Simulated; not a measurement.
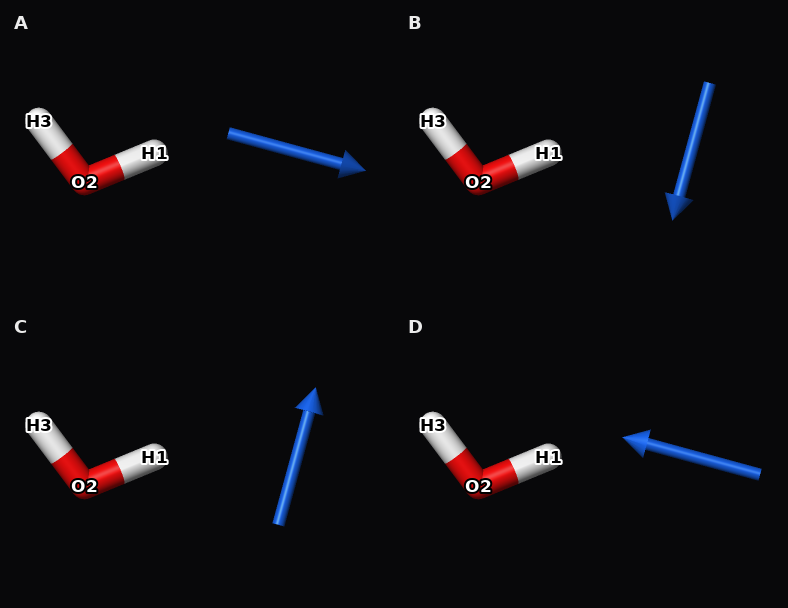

The same molecule four times, each with an arrow. The computed structure is the end point of a PBE0-D4/def2-TZVP optimisation. Level of theory: RKS PBE0-D4/def2-TZVP.

### Which arrow points along the dipole moment, from the negative to the positive end?

C. The dipole moment is 2.07 D; it points from the side of O2 to the side of H1, H3 (the outermost atoms at the two ends).

Time and hardware: the PBE0-D4/def2-TZVP vibrational analysis behind this (3 atoms in its input) took 0.55 s of wall time on 4 threads of Intel Xeon Platinum 8488C. The host was shared, and the program was a development build.
